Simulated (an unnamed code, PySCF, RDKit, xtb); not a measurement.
# CH5F2MoNO2: which of the isomers drawn lies lowest?, part 2 of 2

A sample of isomers of CH5F2MoNO2 is drawn. Aim: find which of them has the lowest free energy at 298.15 K, then its properties. The sample is small against all isomers, and the most stable one of this formula need not be in it. One structure proposed beforehand is put among the starts (marked given), to see whether the search confirms or beats it.

xtb, the unnamed code and PySCF; isolated molecules. Earlier steps stand in the parts before.

### 11 c614d at CCSD(T)/def2-SVP

File input.yaml:

```yaml
crystal:
  periodic: [false, false, false]
  atoms:
    - symbol: C
      position_ang: [-0.421811, -1.174913, 2.169885]
    - symbol: F
      position_ang: [-0.062674, -0.035000, -1.677878]
    - symbol: F
      position_ang: [-1.164031, 2.294646, 0.989926]
    - symbol: Mo
      position_ang: [-0.577278, 0.869506, -0.144969]
    - symbol: "N"
      position_ang: [-0.473040, -0.291269, 1.072449]
    - symbol: O
      position_ang: [-2.347573, 0.959082, -0.753042]
    - symbol: O
      position_ang: [1.004808, 1.873672, -0.168028]
    - symbol: H
      position_ang: [0.603521, -1.553111, 2.317002]
    - symbol: H
      position_ang: [-0.735575, -0.645181, 3.085898]
    - symbol: H
      position_ang: [-1.097854, -2.031482, 2.011029]
    - symbol: H
      position_ang: [-3.053781, 1.399081, -0.265900]
    - symbol: H
      position_ang: [1.203533, 2.563218, 0.476072]
basis:
  gaussian:
    orbitals: def2-SVP
correlation:
  method: ccsd_t
  frozen_orbitals: {C: 1, F: 1, H: 0, O: 1, Mo: 0, "N": 1}
```

On the command line:

```console
$ dft run input.yaml --threads 2 --pin off --max-ram 6090MiB --events-out events.jsonl --progress --plain --runs-dir runs
```

Log, shortened:

```text
Warning: RAYON_NUM_THREADS=2 ignored (pool sized by the plan → 2); use --threads N
Functional definition: HF
  name "HF"
[...]
1391 factors; integrals over basis functions are off by at most 1.5e-3 eV
[...]
mean field -13906.55063220 eV, -511.0563095347 hartree, gradient 2.9e-6 eV, S^2 0.000000; 0 other end points of the search recorded, 0 dependent functions left out; unrestricted orbitals would lower it
[...]
6 core orbitals not correlated: weight in the atoms' cores, before any rotation towards them, 1.000 or more for the frozen orbitals, at most 0.000 for the correlated occupied ones
reference -13906.55063220 eV, -511.0563095347 hartree; 27, 27 occupied and 107, 107 virtual orbitals, 1391 factors
second order -41.27034459 eV of doubles, -0.00000000 eV of singles
cycle   1  -37.94094230 eV  change     3.3e0 eV  update   3.0e-1
[...]
cycle  16  -40.20169039 eV  change   -1.7e-5 eV  update   9.3e-6
perturbative correction -1.67327354 eV, -0.0614916683 hartree
Total energy: -13948.42559613 eV, -512.5951860752 hartree
```

It took 38 s on 2 threads of Intel Xeon 6975P-C (Granite Rapids), shared host; peak memory 1.5 GiB.

The reference is strongly spin-contaminated for c614bt (⟨S²⟩ 2.67), c614bt (⟨S²⟩ 2.64), so the correlated energies there are unreliable.

For c614d, c614b the log finds that unrestricted Hartree-Fock orbitals lie lower, a sign to watch the closed-shell reference there.

### 12 Free energies and the winner

Energies in kcal/mol from c614b; G adds the thermal terms to the CCSD(T)/def2-SVP energy. The columns left of the relaxed level are at the tight-binding geometries.

```csv
label,SMILES,spin,r2SCAN-D4/def2-SVP,PBE0-D4/def2-SVP,HF/def2-SVP,MP2/def2-SVP,CCSD(T)/def2-SVP,G,share at equilibrium,T1
c614b,[CH3][N][Mo]([OH])([OH])([F])[F] ‡,singlet,0.0,0.0,0.0,0.0,0.0,0.0,100.0 %,0.020
c614d,C[N]=[Mo]([OH])([OH])([F])[F],singlet,12.5,4.9,1.0,11.5,7.7,7.0,< 0.1 %,0.022
c614bt,[CH3][N][Mo]([OH])([OH])([F])[F] ‡,triplet,80.8,52.2,3.2,116.7,61.4,59.5,< 0.1 %,0.049
```

‡ marks the bonded skeleton alone, with all bonds drawn single: no Lewis structure was assigned that passes a check against the bond lengths.

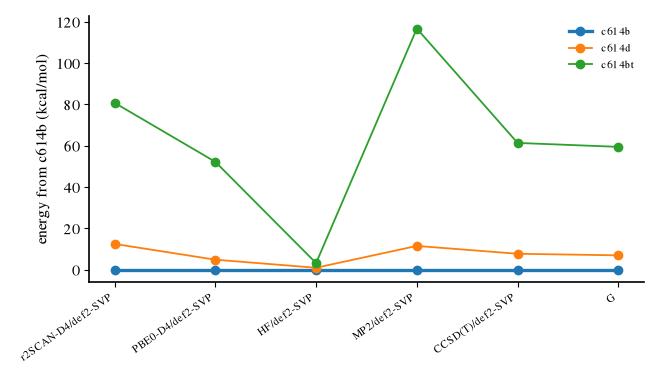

The finalists at each level, measured from c614b.

Lowest found: c614b, `[CH3][N][Mo]([OH])([OH])([F])[F]` ‡, a singlet. Bond lengths: F2–Mo4 1.958 Å, F3–Mo4 1.842 Å, C1–N5 1.405 Å, Mo4–N5 1.710 Å, Mo4–O6 1.868 Å, Mo4–O7 1.868 Å, C1–H8 1.104 Å, C1–H9 1.103 Å, C1–H10 1.104 Å, O6–H11 0.973 Å, O7–H12 0.973 Å. Some angles: F2–Mo4–F3 88.9°, F2–Mo4–N5 170.7°, F2–Mo4–O6 81.9°, F2–Mo4–O7 81.8°, F3–Mo4–N5 100.4°, F3–Mo4–O6 119.0°, F3–Mo4–O7 119.0°, N5–Mo4–O6 93.5°, N5–Mo4–O7 93.5°, O6–Mo4–O7 119.0°.

```xyz
12

C    -0.0744    0.9005    1.5889
F    -1.0373    1.7523   -3.2784
F    -1.6816    3.2592   -1.1804
Mo   -0.7913    1.6546   -1.3384
N    -0.4452    1.3296    0.3039
O    -1.7836    0.0869   -1.5587
O     1.0101    1.6635   -1.8340
H    -0.5310   -0.0807    1.8072
H    -0.4071    1.6246    2.3518
H     1.0230    0.7972    1.6517
H    -2.0178    0.0364   -2.5016
H     1.0315    1.7572   -2.8021
```

‡ marks the bonded skeleton alone, with all bonds drawn single: no Lewis structure was assigned that passes a check against the bond lengths.

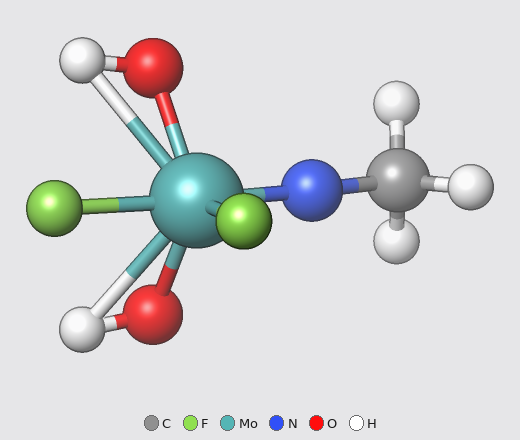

The lowest structure found, seen from a chosen angle (carbon grey, fluorine green, molybdenum teal, nitrogen blue, oxygen red, hydrogen white).

### 13 Density, orbitals and dipole (PBE0/def2-SVPD)

File input.yaml:

```yaml
crystal:
  periodic: [false, false, false]
  atoms:
    - {symbol: C, position_ang: [-0.074411, 0.900534, 1.588871]}
    - {symbol: F, position_ang: [-1.037261, 1.752284, -3.278426]}
    - {symbol: F, position_ang: [-1.681572, 3.259238, -1.180378]}
    - {symbol: Mo, position_ang: [-0.791345, 1.654577, -1.338397]}
    - {symbol: N, position_ang: [-0.445228, 1.329628, 0.303895]}
    - {symbol: O, position_ang: [-1.783623, 0.086887, -1.558722]}
    - {symbol: O, position_ang: [1.010145, 1.663493, -1.833983]}
    - {symbol: H, position_ang: [-0.530958, -0.080682, 1.807211]}
    - {symbol: H, position_ang: [-0.407130, 1.624637, 2.351807]}
    - {symbol: H, position_ang: [1.022988, 0.797186, 1.651716]}
    - {symbol: H, position_ang: [-2.017841, 0.036403, -2.501590]}
    - {symbol: H, position_ang: [1.031463, 1.757159, -2.802063]}
basis:
  gaussian:
    orbitals: def2-SVPD
hamiltonian:
  xc: {name: PBE0}
output: {forces: true, orbitals: {seedname: orbitals}}
```

On the command line:

```console
$ dft run input.yaml --threads 2 --pin off --max-ram 6090MiB --events-out events.jsonl --progress --plain --runs-dir runs
```

Log, shortened:

```text
Warning: RAYON_NUM_THREADS=2 ignored (pool sized by the plan → 2); use --threads N
[... 2 set-up lines as earlier in the session ...]
[...]
1746 factors; their error is unknown
[...]
mean field -13975.40116866 eV, -513.5865200811 hartree, gradient 4.5e-5 eV, S^2 0.000000; 0 other end points of the search recorded, 0 dependent functions left out
[...]
reference -13975.40121211 eV, -513.5865216778 hartree; 33, 33 occupied and 173, 173 virtual orbitals, 1746 factors
Total energy: -13975.40121211 eV, -513.5865216778 hartree
Atom 0 at    -0.074411     0.900534     1.588871 Å, force     0.035273    -0.044780     0.090375 eV/Å
Atom 1 at    -1.037261     1.752284    -3.278426 Å, force    -0.049322     0.033340    -0.307956 eV/Å
Atom 2 at    -1.681572     3.259238    -1.180378 Å, force    -0.120717     0.220399     0.037606 eV/Å
Atom 3 at    -0.791345     1.654577    -1.338397 Å, force     0.089215    -0.120063     0.198387 eV/Å
Atom 4 at    -0.445228     1.329628     0.303895 Å, force     0.006418     0.003658     0.110621 eV/Å
Atom 5 at    -1.783623     0.086887    -1.558722 Å, force    -0.089508    -0.082777    -0.123387 eV/Å
Atom 6 at     1.010145     1.663493    -1.833983 Å, force     0.096797     0.022696    -0.143038 eV/Å
Atom 7 at    -0.530958    -0.080682     1.807211 Å, force     0.017023     0.046195    -0.019210 eV/Å
Atom 8 at    -0.407130     1.624637     2.351807 Å, force     0.010380    -0.026707    -0.046496 eV/Å
Atom 9 at     1.022988     0.797186     1.651716 Å, force    -0.050811     0.007705    -0.011922 eV/Å
Atom 10 at    -2.017841     0.036403    -2.501590 Å, force     0.005083    -0.042581     0.109797 eV/Å
Atom 11 at     1.031463     1.757159    -2.802063 Å, force     0.050170    -0.017085     0.105224 eV/Å
Dipole moment:     0.251974    -0.338605     0.614007 e Å
```

Run time: 6.3 s. Hardware: 2 threads of Intel Xeon 6975P-C (Granite Rapids), shared host; peak memory 0.68 GiB.

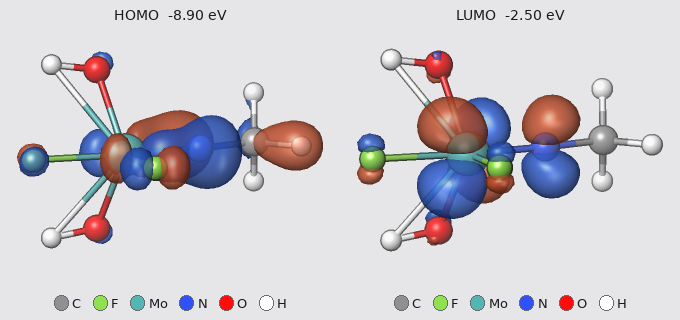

Frontier orbitals of this run, surfaces at ±0.2 Å^-3/2.

### 14 Electronic excitations (TD-CAM-B3LYP/def2-SVPD)

An in-house driver calls PySCF's response routines at TD-CAM-B3LYP/def2-SVPD; it has no typed input.

Log:

```text
coarse grid: 51792 points
cycle   1  E = -513.5239280724  dE = -7.576e+00  |g| = 1.361e+00  |ddm| = 5.319e+00
cycle   2  E = -512.9298887302  dE =  5.940e-01  |g| = 2.325e+00  |ddm| = 3.310e+00
cycle   3  E = -513.8311690344  dE = -9.013e-01  |g| = 4.062e-01  |ddm| = 2.314e+00
cycle   4  E = -513.8594149317  dE = -2.825e-02  |g| = 2.156e-01  |ddm| = 7.367e-01
cycle   5  E = -513.8676491684  dE = -8.234e-03  |g| = 9.001e-02  |ddm| = 2.365e-01
cycle   6  E = -513.8692957852  dE = -1.647e-03  |g| = 7.965e-03  |ddm| = 7.695e-02
cycle   7  E = -513.8693104242  dE = -1.464e-05  |g| = 3.869e-03  |ddm| = 1.230e-02
cycle   8  E = -513.8693135154  dE = -3.091e-06  |g| = 1.725e-03  |ddm| = 5.208e-03
final grid: 109088 points
cycle   9  E = -513.8693616338  dE =  4.482e-07  |g| = 2.716e-03  |ddm| = 5.387e-03
cycle  10  E = -513.8693583946  dE =  3.239e-06  |g| = 5.035e-03  |ddm| = 6.249e-03
cycle  11  E = -513.8693627108  dE = -4.316e-06  |g| = 1.081e-03  |ddm| = 4.734e-03
cycle  12  E = -513.8693629459  dE = -2.351e-07  |g| = 9.014e-05  |ddm| = 9.848e-04
cycle  13  E = -513.8693629502  dE = -4.340e-09  |g| = 5.593e-05  |ddm| = 1.754e-04
cycle  14  E = -513.8693629523  dE = -2.023e-09  |g| = 2.647e-05  |ddm| = 1.372e-04
cycle  15  E = -513.8693629526  dE = -3.574e-10  |g| = 7.851e-06  |ddm| = 5.827e-05
converged SCF energy = -513.8693629526

Static polarisability (au): isotropic 75.050, principal 59.377 65.942 99.831

Singlet excitations
state   eV       nm        f      main configurations
  1   4.1870    296.1   0.00008   H->L 0.75, H-1->L+1 0.20
  2   4.6015    269.4   0.00087   H-1->L 0.51, H->L+1 0.45
  3   4.6176    268.5   0.00002   H-1->L+1 0.76, H->L 0.21
  4   5.4080    229.3   0.02185   H->L+1 0.26, H->L+3 0.26, H-1->L+2 0.24
  5   5.6226    220.5   0.00023   H->L+2 0.60, H-1->L+3 0.33
  6   5.8166    213.2   0.00117   H-1->L+2 0.49, H->L+3 0.43
  7   5.8453    212.1   0.00015   H-1->L+3 0.56, H->L+2 0.35
  8   5.9552    208.2   0.00162   H-2->L 0.78, H-3->L+1 0.13

Triplet excitations (Tamm-Dancoff, eV): 3.3501 3.7465 3.8091
```

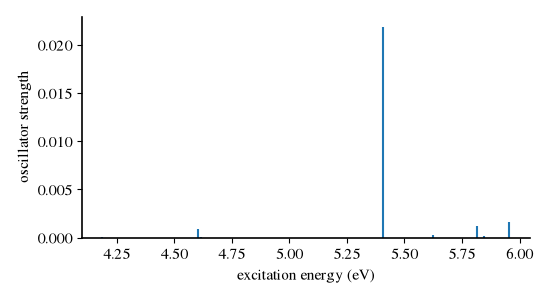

Vertical excitations as sticks.

The roots found:

```csv
excited state,energy (eV),strength
1,4.187,0.0001
2,4.601,0.0009
3,4.618,0.0000
4,5.408,0.0219
5,5.623,0.0002
6,5.817,0.0012
7,5.845,0.0001
8,5.955,0.0016
```

### 15 The cation at the same geometry (PBE0/def2-SVPD)

Edit input.yaml of step 13 so:

```diff
@@ -7,3 +7,3 @@
     - {symbol: Mo, position_ang: [-0.791345, 1.654577, -1.338397]}
-    - {symbol: N, position_ang: [-0.445228, 1.329628, 0.303895]}
+    - {symbol: "N", position_ang: [-0.445228, 1.329628, 0.303895]}
     - {symbol: O, position_ang: [-1.783623, 0.086887, -1.558722]}
@@ -18,4 +18,7 @@
     orbitals: def2-SVPD
+total_charge: 1
+magnetization:
+  spin_polarized: true
+  initial_magnetization: 1
 hamiltonian:
-  xc: {name: PBE0}
-output: {forces: true, orbitals: {seedname: orbitals}}
+  xc: pbe0
```

On the command line:

```console
$ dft run input.yaml --threads 2 --pin off --max-ram 6090MiB --events-out events.jsonl --progress --plain --runs-dir runs
```

Log:

```text
Warning: RAYON_NUM_THREADS=2 ignored (pool sized by the plan → 2); use --threads N
[... 2 set-up lines as earlier in the session ...]
  parameter a = 0.25
  parameter kappa = 0.804
  parameter beta = 0.06672455060314922
  exchange = (1 - a)*pbe_x(kappa = kappa, mu = beta*pi^2/3) + a*exact_x
  correlation = pbe_c(beta = beta)
1746 factors; their error is unknown
mean field evaluation 1: about -13940.8574 eV, gradient 8.3e1 eV
mean field evaluation 2: about -13726.7617 eV, gradient 2.4e2 eV
mean field evaluation 4: about -13962.5773 eV, gradient 2.4e1 eV
mean field evaluation 8: about -13964.5612 eV, gradient 7.7e-1 eV
mean field evaluation 16: about -13964.6321 eV, gradient 1.0e-2 eV
mean field evaluation 32: about -13964.6321 eV, gradient 8.6e-5 eV
mean field -13964.63208395 eV, -513.1907635174 hartree, gradient 3.2e-6 eV, S^2 0.760667; 4 other end points of the search recorded, 0 dependent functions left out
reference -13964.63213101 eV, -513.1907652471 hartree; 33, 32 occupied and 173, 174 virtual orbitals, 1746 factors
Total energy: -13964.63213101 eV, -513.1907652471 hartree
```

It took 32 s on 2 threads of Intel Xeon 6975P-C (Granite Rapids), shared host; peak memory 1.3 GiB.

Difference from the parent: 10.77 eV.

### 16 The anion at the same geometry (PBE0/def2-SVPD)

File input.yaml:

```yaml
crystal:
  periodic: [false, false, false]
  atoms:
    - symbol: C
      position_ang: [-0.074411, 0.900534, 1.588871]
    - symbol: F
      position_ang: [-1.037261, 1.752284, -3.278426]
    - symbol: F
      position_ang: [-1.681572, 3.259238, -1.180378]
    - symbol: Mo
      position_ang: [-0.791345, 1.654577, -1.338397]
    - symbol: N
      position_ang: [-0.445228, 1.329628, 0.303895]
    - symbol: O
      position_ang: [-1.783623, 0.086887, -1.558722]
    - symbol: O
      position_ang: [1.010145, 1.663493, -1.833983]
    - symbol: H
      position_ang: [-0.530958, -0.080682, 1.807211]
    - symbol: H
      position_ang: [-0.407130, 1.624637, 2.351807]
    - symbol: H
      position_ang: [1.022988, 0.797186, 1.651716]
    - symbol: H
      position_ang: [-2.017841, 0.036403, -2.501590]
    - symbol: H
      position_ang: [1.031463, 1.757159, -2.802063]
basis:
  gaussian:
    orbitals: def2-SVPD
total_charge: -1
magnetization:
  spin_polarized: true
  initial_magnetization: 1
hamiltonian:
  xc: {name: PBE0}
scf:
  lower_state_search: "off"
```

On the command line:

```console
$ dft run input.yaml --threads 2 --pin off --max-ram 6090MiB --events-out events.jsonl --progress --plain --runs-dir runs
```

Log, shortened:

```text
Warning: RAYON_NUM_THREADS=2 ignored (pool sized by the plan → 2); use --threads N
[... 2 set-up lines as earlier in the session ...]
[...]
1746 factors; their error is unknown
[...]
mean field -13976.04958364 eV, -513.6103488919 hartree, gradient 6.5e-6 eV, S^2 0.755261; 0 other end points of the search recorded, 0 dependent functions left out
reference -13976.04962729 eV, -513.6103504962 hartree; 34, 33 occupied and 172, 173 virtual orbitals, 1746 factors
Total energy: -13976.04962729 eV, -513.6103504962 hartree
Checks for a lower state left out: stability, starts, cluster_reference, orbital_swaps, neighbouring_geometries, increment
```

Wall time 8.7 s (2 threads of Intel Xeon 6975P-C (Granite Rapids), shared host); peak memory 0.77 GiB.

Parent less the species with the added electron: 0.65 eV.

### 17 The triplet at the same geometry (PBE0/def2-SVPD)

Edit input.yaml of step 16 so:

```diff
@@ -28,11 +28,4 @@
 basis:
-  gaussian:
-    orbitals: def2-SVPD
-total_charge: -1
-magnetization:
-  spin_polarized: true
-  initial_magnetization: 1
-hamiltonian:
-  xc: {name: PBE0}
-scf:
-  lower_state_search: "off"
+  gaussian: {orbitals: def2-SVPD}
+magnetization: {spin_polarized: true, initial_magnetization: 2}
+hamiltonian: {xc: {name: PBE0}}
```

On the command line:

```console
$ dft run input.yaml --threads 2 --pin off --max-ram 6090MiB --events-out events.jsonl --progress --plain --runs-dir runs
```

Log, shortened:

```text
Warning: RAYON_NUM_THREADS=2 ignored (pool sized by the plan → 2); use --threads N
[... 7 set-up lines as earlier in the session ...]
1746 factors; their error is unknown
mean field evaluation 1: about -13956.9774 eV, gradient 6.4e1 eV
mean field evaluation 2: about -13866.1001 eV, gradient 1.7e2 eV
mean field evaluation 4: about -13971.2479 eV, gradient 8.6e0 eV
mean field evaluation 8: about -13971.5087 eV, gradient 2.1e-1 eV
mean field evaluation 16: about -13971.5782 eV, gradient 5.6e-2 eV
mean field evaluation 32: about -13971.9661 eV, gradient 8.3e-5 eV
mean field -13971.96609746 eV, -513.4602835430 hartree, gradient 9.7e-6 eV, S^2 2.006795; 4 other end points of the search recorded, 0 dependent functions left out
reference -13971.96614021 eV, -513.4602851139 hartree; 34, 32 occupied and 172, 174 virtual orbitals, 1746 factors
Total energy: -13971.96614021 eV, -513.4602851139 hartree
```

It took 30 s on 2 threads of Intel Xeon 6975P-C (Granite Rapids), shared host; peak memory 1.3 GiB.

It lies 3.44 eV above the singlet.

### 18 What came out

What follows sums up all 2 parts.

```
                                           quantity                                                                  value
                             lowest structure found                            [CH3][N][Mo]([OH])([OH])([F])[F] ‡, singlet
                                      next finalist       C[N]=[Mo]([OH])([OH])([F])[F], singlet, 7.0 kcal/mol higher in G
          share at equilibrium, among the finalists                                                                100.0 %
                                             funnel  9 starts, 6 minima at GFN2-xTB, 7 screening runs, 3 relaxed, 3 ranked
                     dipole moment (PBE0/def2-SVPD)                                                                 3.58 D
                       HOMO energy (PBE0/def2-SVPD)                                                               -8.90 eV
                       LUMO energy (PBE0/def2-SVPD)                                                               -2.50 eV
                     HOMO–LUMO gap (PBE0/def2-SVPD)                                                                6.40 eV
         lowest excitation (TD-CAM-B3LYP/def2-SVPD)                                                    4.19 eV (f = 0.000)
       strongest of the states computed, same level                                                    5.41 eV (f = 0.022)
lowest triplet excitation, same level, Tamm-Dancoff                                                                3.35 eV
                         vertical ionisation energy                                                               10.77 eV
                         vertical electron affinity                                                                0.65 eV
                      vertical triplet less singlet                                                               +3.44 eV
```

The search ends on `[CH3][N][Mo]([OH])([OH])([F])[F]` ‡. The next finalist is drawn with the same bonds. r2SCAN-D4/def2-SVP, PBE0-D4/def2-SVP, HF/def2-SVP and MP2/def2-SVP already put its bonding pattern lowest among the structures in one piece. A large T1 diagnostic among the finalists warns that one reference determinant may not suffice. It concerns: the finalist C[N]=[Mo]([OH])([OH])([F])[F] (singlet); the finalist [CH3][N][Mo]([OH])([OH])([F])[F] ‡ (triplet). Spin-orbit coupling, which matters for elements this heavy, is left out. The search beats the structure proposed beforehand. The search is not exhaustive (a finite list of starts, one conformer a finalist), so a lower isomer can't be ruled out. Only 1 drawn pattern was tried, so whole families of isomers are missing, and the result ranks this sample alone.

‡ marks the bonded skeleton alone, with all bonds drawn single: no Lewis structure was assigned that passes a check against the bond lengths.
